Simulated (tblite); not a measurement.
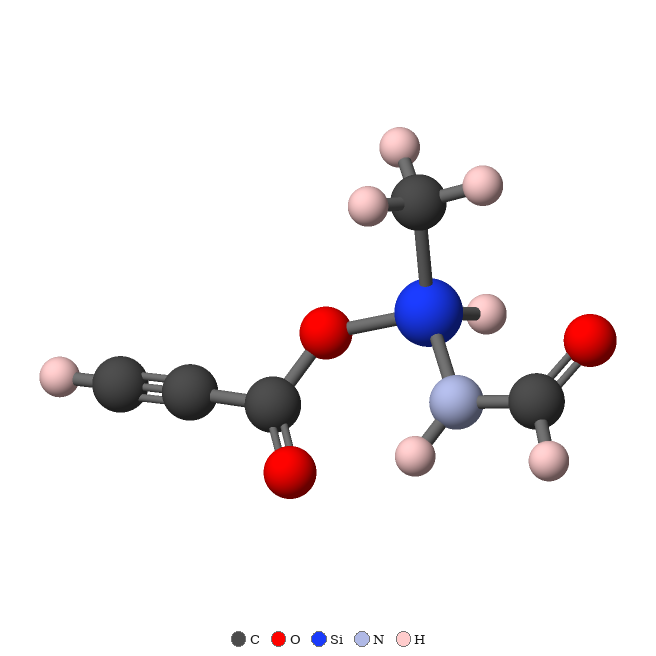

The picture comes from a calculation with tblite.

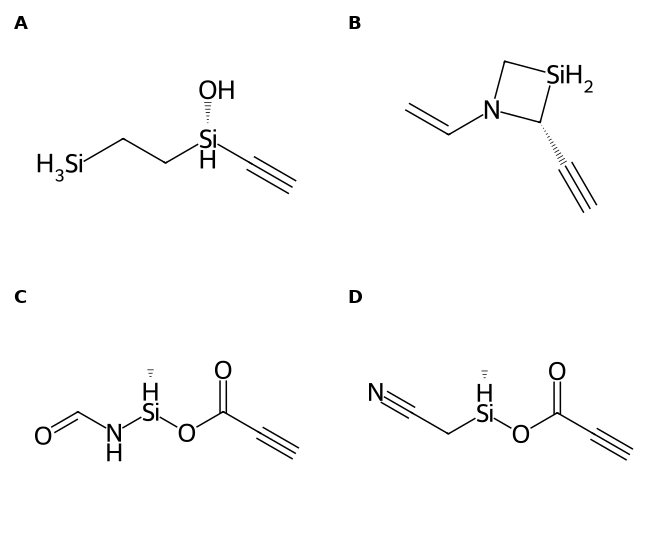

Question: Which structural formula matches the 3D model?

Answer: C, `C#CC(=O)O[Si@@H](C)NC=O`.

Time and hardware: 4 timed runs behind this (inputs of 17 atoms) took 1.1 to 1.3 s of wall time each, on one thread of Arm Neoverse N1. The hosts were shared with other jobs, which can slow a run.
